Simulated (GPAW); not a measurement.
# Geometry or basis: what sets the conductance of CO in line between two Ti chains

How well does CO in line between two Ti chains conduct once its atoms have relaxed, and how much do cheaper levels lose?

Method: GPAW LCAO, PAW setups; relaxation of the junction within the symmetry of its start, lead ends held, in the first sound run; inputs show where later runs differ, in GPAW 26.7.0.

### 1. Set-up

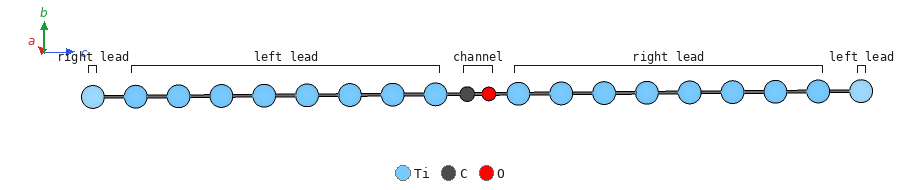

The starting structure, seen from the side, with the c axis across the page (titanium blue, carbon dark grey, oxygen red). Some periodic images of atoms are drawn too.

The cell holds 18 atoms: 16 Ti, 1 C and 1 O. Its edges and angles: a = 9.000 Å, b = 9.000 Å, c = 38.948 Å, α = 90.0°, β = 90.0°, γ = 90.0°. Regions: left lead, 8 atoms (8 Ti); channel, 2 atoms (1 C and 1 O); right lead, 8 atoms (8 Ti). Vacuum lies along a and b. The structure is stacked along c, and the current runs across the ab planes.

### 2. Relaxation

Transmission follows bond lengths closely, so the atoms between the held lead ends are relaxed first, within whatever symmetry the start has.

The input, run.py:

```python
import json
from ase import Atoms
from ase.constraints import FixAtoms
from ase.optimize import BFGS
from gpaw import GPAW, FermiDirac

device = Atoms(
    ['Ti', 'Ti', 'Ti', 'Ti', 'Ti', 'Ti', 'Ti', 'Ti', 'C', 'O', 'Ti', 'Ti', 'Ti', 'Ti', 'Ti', 'Ti', 'Ti', 'Ti'],
    positions=[
        [4.50000, 4.50000, 1.15000],
        [4.50000, 4.50000, 3.45000],
        [4.50000, 4.50000, 5.75000],
        [4.50000, 4.50000, 8.05000],
        [4.50000, 4.50000, 10.35000],
        [4.50000, 4.50000, 12.65000],
        [4.50000, 4.50000, 14.95000],
        [4.50000, 4.50000, 17.25000],
        [4.50000, 4.50000, 18.94910],
        [4.50000, 4.50000, 20.10910],
        [4.50000, 4.50000, 21.69810],
        [4.50000, 4.50000, 23.99810],
        [4.50000, 4.50000, 26.29810],
        [4.50000, 4.50000, 28.59810],
        [4.50000, 4.50000, 30.89810],
        [4.50000, 4.50000, 33.19810],
        [4.50000, 4.50000, 35.49810],
        [4.50000, 4.50000, 37.79810]],
    cell=[[9.0, 0.0, 0.0], [0.0, 9.0, 0.0], [0.0, 0.0, 38.9481]],
    pbc=True)

device.set_constraint(FixAtoms([0, 1, 2, 3, 4, 5, 6, 11, 12, 13, 14, 15, 16, 17]))
device.calc = GPAW(mode='lcao', basis='dzp', xc='PBE', h=0.18,
                   kpts={'size': (1, 1, 2), 'gamma': True},
                   symmetry={'tolerance': 1e-3, 'extra_ids': [1, 1, 1, 1, 1, 1, 1, 0, 0, 0, 0, 1, 1, 1, 1, 1, 1, 1]},
                   occupations=FermiDirac(0.1), maxiter=250,
                   mixer=dict(beta=0.1, nmaxold=8, weight=100.0),
                   convergence=dict(density=0.0001), txt='relax.txt')
path = []
opt = BFGS(device, maxstep=0.15)
opt.attach(lambda: path.append((device.get_potential_energy(), device.positions.tolist(), device.get_forces().tolist())))
relaxed = bool(opt.run(fmax=0.05, steps=50))
json.dump(dict(relaxed=relaxed, path=path, positions=device.positions.tolist(), moments=device.get_magnetic_moments().tolist(),
               forces=device.get_forces(apply_constraint=False).tolist()), open('result.json', 'w'))
```

Command:

```
$ OMP_NUM_THREADS=1 OPENBLAS_NUM_THREADS=1 python run.py
```

The log of the run:

```text
Step          Energy          fmax
BFGS:    0      -57.194262       11.743767
BFGS:    1      -58.774554        5.011224
BFGS:    2      -59.479745        2.807692
BFGS:    3      -59.579904        1.144181
BFGS:    4      -59.590140        0.306016
BFGS:    5      -59.591726        0.132064
BFGS:    6      -59.592188        0.112301
BFGS:    7      -59.592354        0.110576
BFGS:    8      -59.592174        0.147491
BFGS:    9      -59.592539        0.083682
BFGS:   10      -59.592628        0.021919
```

Run time: 28 min. Hardware: 1 thread of Arm Neoverse V2, shared host; peak memory 1.9 GiB.

This run has no spin polarisation, although Ti can carry a moment.

Relaxation path:

```tsv
step	energy less that of the first step (eV)	largest force (eV/Å)
1	0.0000	11.7438
2	-1.5922	5.0112
3	-2.2880	2.8077
4	-2.3837	1.1442
5	-2.3936	0.3060
6	-2.3946	0.1321
7	-2.3944	0.1123
8	-2.3944	0.1106
9	-2.3937	0.1475
10	-2.3943	0.0837
11	-2.3948	0.0219
```

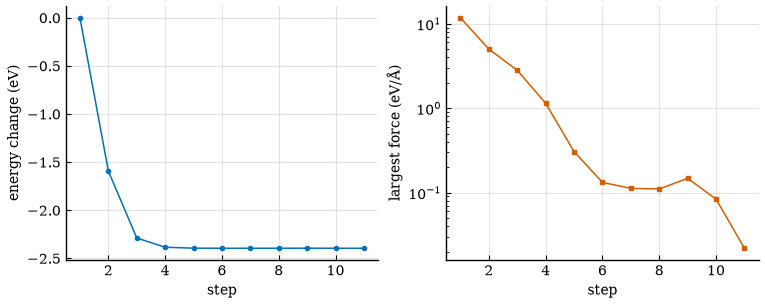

Energy and largest force along the relaxation.

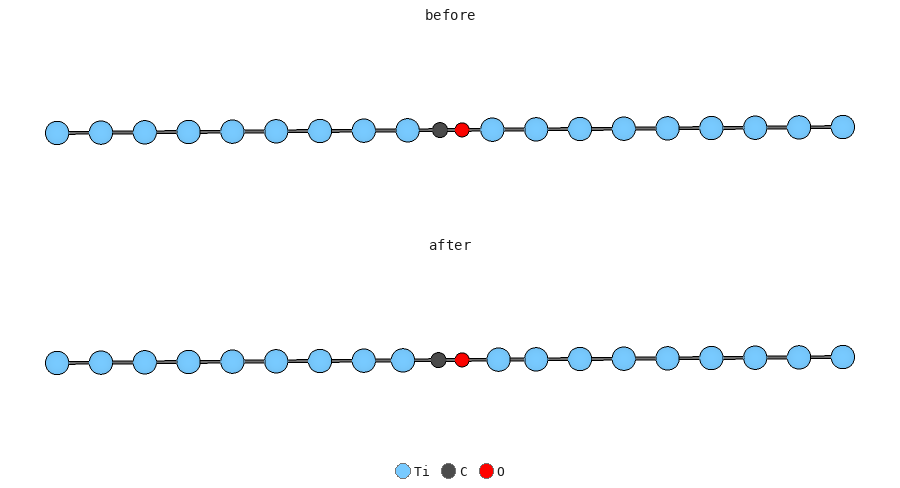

The structure before and after the relaxation, drawn at the same scale.

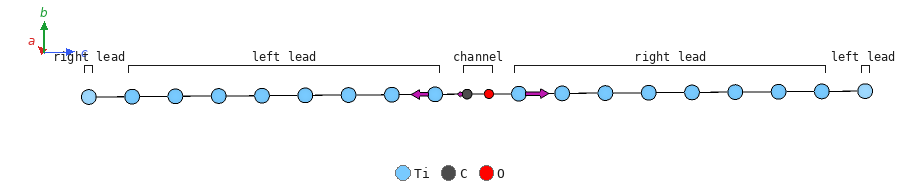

Displacements in the relaxation, exaggerated; the longest in the cell stands for 0.33 Å. Some periodic images of atoms are drawn too.

The atoms that moved most (Å):

```tsv
atom	dx	dy	dz	length
Ti11	0.000	0.000	0.328	0.328
Ti8	0.000	0.000	-0.245	0.245
C9	0.000	0.000	-0.081	0.081
```

The relaxed structure:

```cif
data_structure
_symmetry_space_group_name_H-M 'P 1'
_symmetry_Int_Tables_number 1
_cell_length_a 9.0000
_cell_length_b 9.0000
_cell_length_c 38.9481
_cell_angle_alpha 90.000
_cell_angle_beta 90.000
_cell_angle_gamma 90.000
_cell_volume 3154.80
loop_
_atom_site_label
_atom_site_type_symbol
_atom_site_fract_x
_atom_site_fract_y
_atom_site_fract_z
_atom_site_occupancy
Ti1 Ti 0.50000 0.50000 0.02953 1
Ti2 Ti 0.50000 0.50000 0.08858 1
Ti3 Ti 0.50000 0.50000 0.14763 1
Ti4 Ti 0.50000 0.50000 0.20669 1
Ti5 Ti 0.50000 0.50000 0.26574 1
Ti6 Ti 0.50000 0.50000 0.32479 1
Ti7 Ti 0.50000 0.50000 0.38384 1
Ti8 Ti 0.50000 0.50000 0.43660 1
C9 C 0.50000 0.50000 0.48445 1
O10 O 0.50000 0.50000 0.51635 1
Ti11 Ti 0.50000 0.50000 0.56552 1
Ti12 Ti 0.50000 0.50000 0.61616 1
Ti13 Ti 0.50000 0.50000 0.67521 1
Ti14 Ti 0.50000 0.50000 0.73426 1
Ti15 Ti 0.50000 0.50000 0.79331 1
Ti16 Ti 0.50000 0.50000 0.85237 1
Ti17 Ti 0.50000 0.50000 0.91142 1
Ti18 Ti 0.50000 0.50000 0.97047 1
```

The relaxation lowered the energy of the cell by 2.39 eV (energies extrapolated to zero smearing; the optimiser's log prints free energies). The largest force left on a free atom is 0.022 eV/Å.

### 3. GPAW, dzp

The script solves lead and junction separately, takes H and S in the orbital basis, and joins semi-infinite leads through their self-energies; the dzp basis is the working standard.

This step: GPAW LCAO, PAW setups; Landauer transmission from Green's functions with principal layers (ASE), zero bias (GPAW 26.7.0).

The input, run.py:

```python
import json
import numpy as np
from ase import Atoms
from ase.transport.calculators import TransportCalculator
from gpaw import GPAW, FermiDirac
from gpaw.lcao.tools import get_lcao_hamiltonian
from scipy.linalg import eigh

# The junction with lead layers at both ends, along the third cell vector
device = Atoms(
    ['Ti', 'Ti', 'Ti', 'Ti', 'Ti', 'Ti', 'Ti', 'Ti', 'C', 'O', 'Ti', 'Ti', 'Ti', 'Ti', 'Ti', 'Ti', 'Ti', 'Ti'],
    positions=[
        [4.50000, 4.50000, 1.15000],
        [4.50000, 4.50000, 3.45000],
        [4.50000, 4.50000, 5.75000],
        [4.50000, 4.50000, 8.05000],
        [4.50000, 4.50000, 10.35000],
        [4.50000, 4.50000, 12.65000],
        [4.50000, 4.50000, 14.95000],
        [4.50000, 4.50000, 17.00482],
        [4.50000, 4.50000, 18.86827],
        [4.50000, 4.50000, 20.11088],
        [4.50000, 4.50000, 22.02610],
        [4.50000, 4.50000, 23.99810],
        [4.50000, 4.50000, 26.29810],
        [4.50000, 4.50000, 28.59810],
        [4.50000, 4.50000, 30.89810],
        [4.50000, 4.50000, 33.19810],
        [4.50000, 4.50000, 35.49810],
        [4.50000, 4.50000, 37.79810]],
    cell=[[9.0, 0.0, 0.0], [0.0, 9.0, 0.0], [0.0, 0.0, 38.9481]],
    pbc=True)

# One principal layer of the lead: the first 5 atoms of the device
lead = Atoms(
    ['Ti', 'Ti', 'Ti', 'Ti', 'Ti'],
    positions=[
        [4.50000, 4.50000, 1.15000],
        [4.50000, 4.50000, 3.45000],
        [4.50000, 4.50000, 5.75000],
        [4.50000, 4.50000, 8.05000],
        [4.50000, 4.50000, 10.35000]],
    cell=[[9.0, 0.0, 0.0], [0.0, 9.0, 0.0], [0.0, 0.0, 11.5]],
    pbc=True)

settings = dict(mode='lcao', basis='dzp', xc='PBE', h=0.18,
                occupations=FermiDirac(0.1), maxiter=250,
                mixer=dict(beta=0.1, nmaxold=8, weight=100.0),
                convergence=dict(density=0.0001))
energies = np.arange(-2, 2 + 1e-9, 0.025)
eta = 0.0001
n1, n2 = 1, 1
# k and -k transmit alike, so half of the mesh across the current serves
mesh = [(i, j) for i in range(n1) for j in range(n2) if (i, j) <= (-i % n1, -j % n2)]
weights = np.array([1 if (i, j) == (-i % n1, -j % n2) else 2 for i, j in mesh]) / (n1 * n2)

# [... helper functions left out ...]
fermi_lead = ground_state(lead, (1, 1, 10), 'lead.txt')
fermi_device = ground_state(device, (1, 1, 2), 'device.txt')
# [... loop over the mesh left out, but for ...]
        # Shift the lead onto the potential of the device's first layer
        shift = ((H[:, 0, 0] - H0[:, 0, 0]) / S0[0, 0]).real.mean()
# [...]
kT = 8.617333e-5 * 300
bias = [0.1, 0.2, 0.5, 1.0, 1.5, 2.0]
# [... integrals and printing left out ...]
```

The log of the run:

```text
basis functions: device 490, principal layer 145
Fermi level: lead -2.0137 eV, device -2.0250 eV; lead shifted by -0.0007 eV
largest coupling past the next layer 1.94e-07 eV, largest misfit of the first layer 0.031 eV
  E-E_F (eV)   T (one spin)  [channel counts left out]
    -2.000    3.3126e-03
    -1.975    3.3370e-03
    -1.950    3.3448e-03
    -1.925    3.3344e-03
    -1.900    3.3045e-03
    -1.875    3.2541e-03
    -1.850    3.1821e-03
    -1.825    3.0877e-03
    -1.800    2.9703e-03
    -1.775    2.8293e-03
    -1.750    2.6645e-03
    -1.725    2.4758e-03
    -1.700    2.2634e-03
    -1.675    2.0281e-03
    -1.650    1.7717e-03
    -1.625    1.4972e-03
[...]
1.825    1.4113e-01
     1.850    1.4586e-01
     1.875    1.5103e-01
     1.900    1.5699e-01
     1.925    1.6305e-01
     1.950    1.7053e-01
     1.975    1.7958e-01
     2.000    1.9121e-01
conductance at 300 K: 1.1162 G0 a cell; thermopower -6.071 uV/K
current from the zero-bias T(E) at 0.1 V: 8.6474 uA
current from the zero-bias T(E) at 0.2 V: 17.289 uA
current from the zero-bias T(E) at 0.5 V: 42.955 uA
current from the zero-bias T(E) at 1.0 V: 80.494 uA
current from the zero-bias T(E) at 1.5 V: 106.68 uA
current from the zero-bias T(E) at 2.0 V: 120.93 uA
```

It took 6.9 min on 1 thread; peak memory 2.2 GiB.

Numbers from this step:

```
conductance                                    : 1.116 G₀
largest coupling past the next principal layer : 1.94e-7 eV
largest misfit of the first principal layer    : 0.03111 eV
shift that aligns the lead                     : -7.25e-4 eV
basis functions of the junction                : 490
basis functions of a principal layer           : 145
transmission at the Fermi level (one spin)     : 1.116
```

One spin. Table of transmission, zone mean by energy, zero at the Fermi level:

```tsv
energy (eV)	transmission, zone mean
-2.000	0.00331
-1.800	0.00297
-1.600	0.00121
-1.400	5.8e-4
-1.200	0.517
-1.000	0.512
-0.800	0.485
-0.600	0.517
-0.400	0.670
-0.200	0.912
0.000	1.12
0.200	1.30
0.275	1.33
0.400	1.24
0.600	0.869
0.800	0.562
1.000	0.0599
1.200	0.0731
1.400	0.0895
1.600	0.109
1.800	0.137
2.000	0.191
```

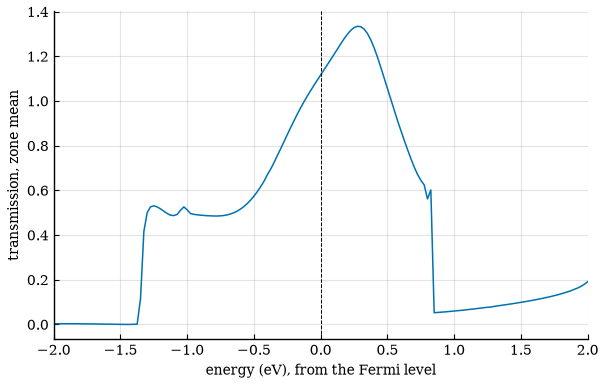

Transmission, zone mean, plotted against energy.

Not self-consistent under bias; the bias window is split evenly. Current through one cell, from the zero-bias transmission against bias:

```tsv
bias (V)	current through one cell, from the zero-bias transmission (μA)
0.100	8.65
0.200	17.3
0.500	43.0
1.000	80.5
1.500	107
2.000	121
```

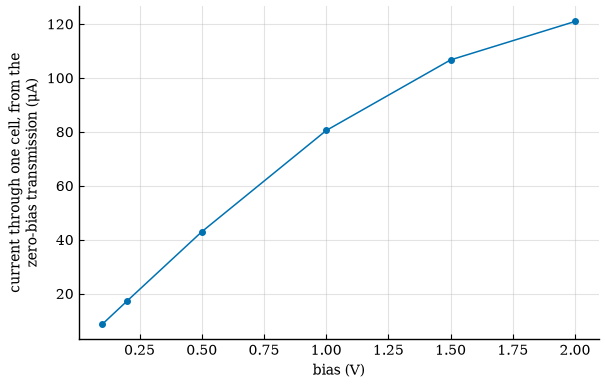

Current through one cell, from the zero-bias transmission against bias.

Transmission of the three most open eigenchannels against energy, zero at the Fermi level:

```tsv
energy (eV)	channel 1	channel 2	channel 3
-2.0000	0.00331	6.3e-6	0
-1.7500	0.00266	7.1e-6	0
-1.5000	1.4e-4	5.6e-6	0
-1.2500	0.261	0.261	0.00835
-1.0000	0.237	0.237	0.0380
-0.7500	0.229	0.229	0.0274
-0.5000	0.271	0.271	0.0302
-0.2500	0.408	0.408	0.0325
0.0000	0.539	0.539	0.0368
0.2500	0.644	0.644	0.0393
0.5000	0.506	0.506	0.0408
0.7500	0.298	0.298	0.0454
1.0000	0.0554	0.00436	1.3e-4
1.2500	0.0707	0.00601	2.4e-4
1.5000	0.0901	0.00819	5.6e-4
1.7500	0.116	0.0111	0.00202
2.0000	0.151	0.0241	0.0165
```

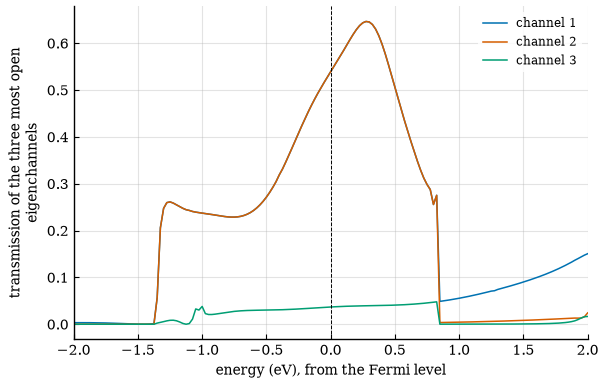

Transmission of the three most open eigenchannels, plotted against energy.

Couplings past the next layer reach 1.9e-7 eV, small enough to drop; the matrix elements of the cell's first layer differ from the bulk lead's by up to 0.031 eV. That layer keeps its own values in the calculation, and only beyond it is the lead taken as perfect. The Fermi levels of lead and junction count from different zeros of potential, one for each periodic cell; with both set to zero, the small remaining shift is what aligns them. By hand: G = 1.116 × 77.48 μS = 86.5 μS, a resistance of 11.6 kΩ; at 0.1 V a linear junction would pass 8.65 μA, and the integral over the bias window gives 8.65 μA.

### 4. GPAW, szp: basis = "szp(dzp)"

One radial function a shell plus polarisation makes the matrices smaller; the question is what that costs.

run.py: that of step 3 with these lines changed.

```diff
@@ -45,3 +45,3 @@
 
-settings = dict(mode='lcao', basis='dzp', xc='PBE', h=0.18,
+settings = dict(mode='lcao', basis='szp(dzp)', xc='PBE', h=0.18,
                 occupations=FermiDirac(0.1), maxiter=250,
```

The log of the run:

```text
basis functions: device 274, principal layer 80
Fermi level: lead -1.8840 eV, device -1.9036 eV; lead shifted by 0.0064 eV
largest coupling past the next layer 2.02e-07 eV, largest misfit of the first layer 0.033 eV
  E-E_F (eV)   T (one spin)  [channel counts left out]
    -2.000    2.6617e-03
    -1.975    2.6215e-03
    -1.950    2.5711e-03
    -1.925    2.5087e-03
    -1.900    2.4325e-03
    -1.875    2.3408e-03
    -1.850    2.2321e-03
    -1.825    2.1048e-03
    -1.800    1.9581e-03
    -1.775    1.7916e-03
    -1.750    1.6057e-03
    -1.725    1.4019e-03
    -1.700    1.1833e-03
    -1.675    9.5460e-04
    -1.650    7.2269e-04
    -1.625    4.9737e-04
[...]
1.825    9.0751e-02
     1.850    9.2365e-02
     1.875    9.4042e-02
     1.900    9.5787e-02
     1.925    9.7606e-02
     1.950    9.9503e-02
     1.975    1.0148e-01
     2.000    1.0355e-01
conductance at 300 K: 1.1329 G0 a cell; thermopower -7.178 uV/K
current from the zero-bias T(E) at 0.1 V: 8.7786 uA
current from the zero-bias T(E) at 0.2 V: 17.558 uA
current from the zero-bias T(E) at 0.5 V: 43.499 uA
current from the zero-bias T(E) at 1.0 V: 80.089 uA
current from the zero-bias T(E) at 1.5 V: 99.291 uA
current from the zero-bias T(E) at 2.0 V: 108.82 uA
```

The job ended after 3.9 min (1 thread; peak memory 2.1 GiB).

This step gave:

```yaml
conductance: 1.133 G₀
largest_coupling_past_the_next_principal_layer: 2.02e-7 eV
largest_misfit_of_the_first_principal_layer: 0.03272 eV
shift_that_aligns_the_lead: 0.006366 eV
basis_functions_of_the_junction: 274
basis_functions_of_a_principal_layer: 80
transmission_at_the_fermi_level_one_spin: 1.132
```

One spin. Table of transmission, zone mean by energy, zero at the Fermi level:

```tsv
energy (eV)	transmission, zone mean
-2.0000	0.00266
-1.7500	0.00161
-1.5000	8.0e-5
-1.2500	0.320
-1.0000	0.428
-0.7500	0.448
-0.5000	0.561
-0.2500	0.852
0.0000	1.13
0.2500	1.33
0.5000	0.999
0.6500	1.60
0.7500	0.0406
1.0000	0.0484
1.2500	0.0602
1.5000	0.0731
1.7500	0.0862
2.0000	0.104
```

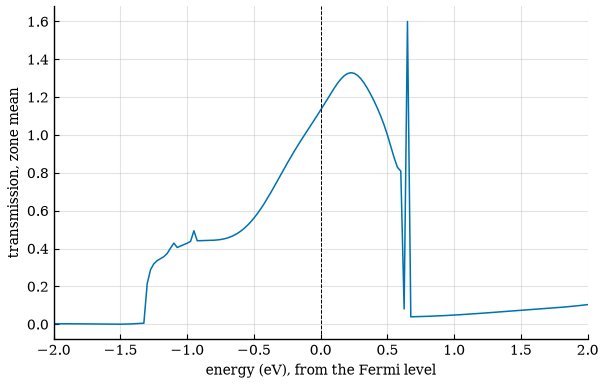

Transmission, zone mean, plotted against energy.

Not self-consistent under bias; the bias window is split evenly. The current through one cell, from the zero-bias transmission by bias:

```tsv
bias (V)	current through one cell, from the zero-bias transmission (μA)
0.100	8.78
0.200	17.6
0.500	43.5
1.000	80.1
1.500	99.3
2.000	109
```

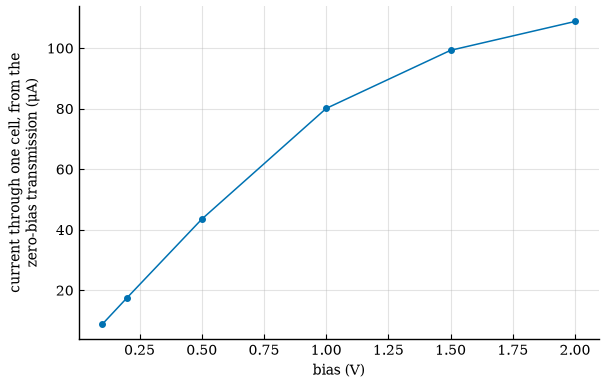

Current through one cell, from the zero-bias transmission, plotted against bias.

The transmission of the three most open eigenchannels by energy, zero at the Fermi level:

```tsv
energy (eV)	channel 1	channel 2	channel 3
-2.0000	0.00266	5.8e-8	0
-1.7500	0.00161	4.0e-8	0
-1.5000	7.8e-5	1.7e-6	0
-1.2500	0.158	0.158	0.00448
-1.0000	0.207	0.207	0.0107
-0.7500	0.211	0.211	0.0246
-0.5000	0.266	0.266	0.0289
-0.2500	0.410	0.410	0.0299
0.0000	0.549	0.549	0.0332
0.2500	0.645	0.645	0.0352
0.5000	0.481	0.481	0.0358
0.7500	0.0385	0.00208	2.3e-6
1.0000	0.0456	0.00284	1.6e-6
1.2500	0.0564	0.00388	1.2e-6
1.5000	0.0680	0.00514	7.9e-7
1.7500	0.0796	0.00665	1.4e-6
2.0000	0.0953	0.00821	3.3e-6
```

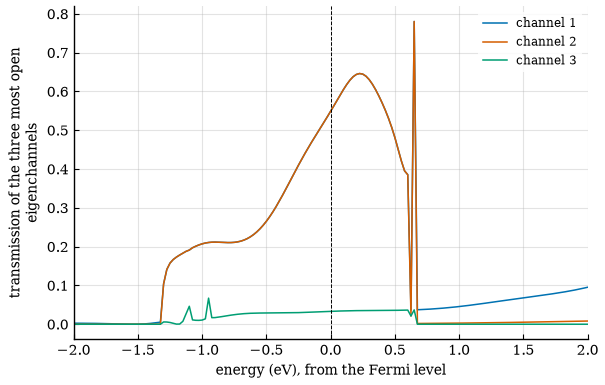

Transmission of the three most open eigenchannels against energy.

The conductance, 1.13 G₀, lies 1.5 % above that of the dzp run.

[end of part 1 of 2]

[Logs are printed without paths, hosts, clocks, repeated set-up lines and the standing remarks that a program may print on its own settings, such as how far it seeks lower states.]

[Hosts, paths, dates, database ids (printed as entryN), source tags and the programs' standing remarks are cut or masked in the printed files.]
